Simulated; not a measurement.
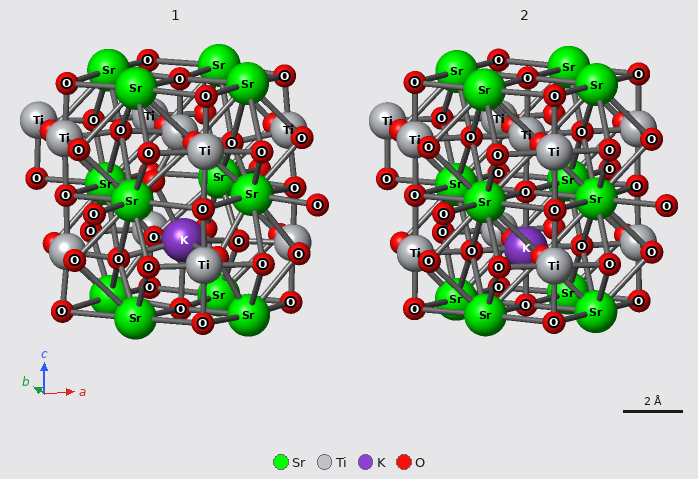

Two geometries of a defect cell of composition Sr27Ti26KO81, drawn at one scale. One is the start of a relaxation, the other its converged end. The picture is a ball-and-stick view of the atoms within 5.8 Å of the atom that moves most (axes of the cell of the calculation (origin shifted)), seen slightly off an axis.

All numbers below come from DFT, PBEsol, PAW, plane waves. Settings: plane-wave cutoff 420 eV; k-point mesh 1 × 1 × 1; mesh shifted by (0.25, 0.25, 0.25); collinear spin; atoms relaxed in a fixed cell; force threshold 0.03 eV/Å; at most 80 steps.

Question: Which of the two is the end point?

Answer: Structure 1 is the relaxed one. The atoms of the start lie slightly off their symmetric places, so part of the fall in energy undoes that. The atom that moves furthest is an O atom (0.91 Å along [−2 0 1]). Largest moves by element: O 0.91 Å, K 0.38 Å, Sr 0.26 Å, Ti 0.12 Å. The cell stays as it was. Near-neighbour distances that change, for instance: O–Sr 2.728 → 3.553 Å, O–Sr 2.795 → 3.599 Å, O–Sr 2.780 → 3.544 Å, O–Sr 2.744 → 3.505 Å. Bonds break, among them: O–Sr (2.73 → 3.55 Å). Bond angles that change, for instance: Ti–O–K 177.9° → 124.2°, Ti–O–K 177.8° → 132.8°, Ti–O–K 176.0° → 135.3°. Over 21 geometry steps the energy falls by 5.631 eV per cell of the calculation. The largest force component goes from 5.5 to 0.02 eV/Å. Cost: 48 s on 1 × NVIDIA GB200 with 8 threads of Arm Neoverse-V2, peak memory 2.4 GiB.
